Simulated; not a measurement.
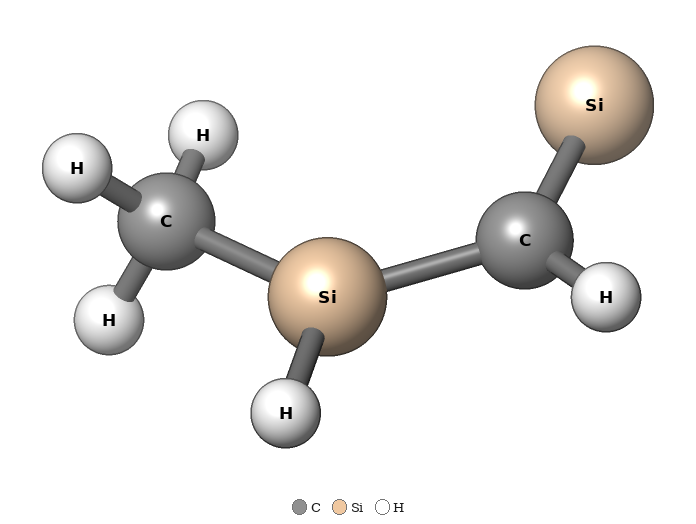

State: charge +1, singlet. Computed geometry: PBE0-D4/def2-TZVP optimisation. No frequency run is at hand to confirm it as a minimum. Method: RKS PBE0-D4/def2-TZVPP.

What is the dispersion correction?

Answer. −17.2 kJ/mol.

Estimate the HOMO energy (Kohn–Sham orbital).

Answer. −12.77 eV.

Give the HOMO–LUMO gap at this level.

Answer. 5.01 eV.

Run time: the PBE0-D4/def2-TZVPP run behind this (9 atoms in its input) took 4.1 s of wall time on 2 threads of Arm Neoverse V2. The host was shared, and the program was a development build.
